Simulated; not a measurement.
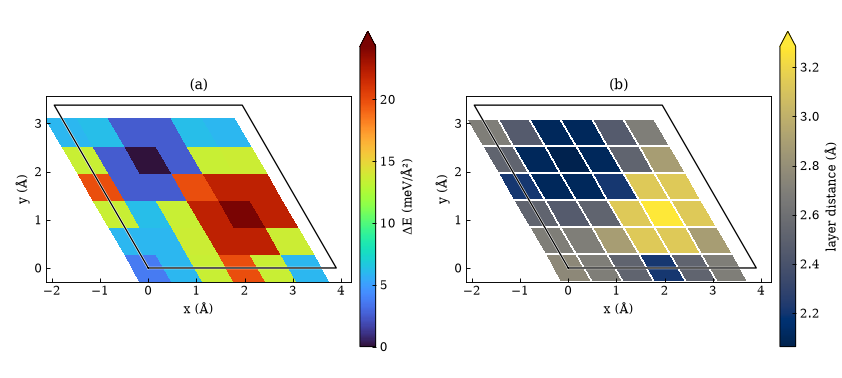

A bilayer with SiGe on GaP (4 atoms in the cell). The upper layer of a bilayer is slid over the lower one; relaxed at each slide: the heights of all atoms; the origin of the map has Ge4 above Ga1. Places are given modulo a cell vector. The map is drawn in real space over the plane of the slide. The grid has 6 × 6 points; 10 points were computed and 26 follow by symmetry. Energies are in meV/Å², from the lowest grid point. The relaxed layer distance jumps between some neighbouring points. Method: DFT PBE+D3(BJ), scalar-relativistic, plane waves, PAW. Settings: cutoff 420 eV, k-mesh 9×9×1, gaussian smearing 0.1 eV, no spin polarisation.

Panel (a) is the energy and panel (b) the computed layer distance on the same grid.

The picture shows one coloured cell a grid point, the outline of one cell of the plane, one colour for all values above the top of the scale.

> How does the layer distance vary over the map, and what is it at the lowest grid point?

It runs from 2.06 Å at (2/6, 4/6) of the cell vectors to 3.29 Å at (4/6, 2/6) of the cell vectors. At the lowest grid point, (2/6, 4/6) of the cell vectors, it is 2.06 Å.

PAW datasets: the set soft_1.

Cost: a run of the calculation behind this (4 atoms in its input) took 19 min of wall time on one thread of Arm Neoverse V1. The command was `dft run input.yaml --threads 1 --pin off --max-ram 3072MiB --backend cpu --events-out ev --progress --plain --runs-dir out`. The host was shared, and the program was a development build.
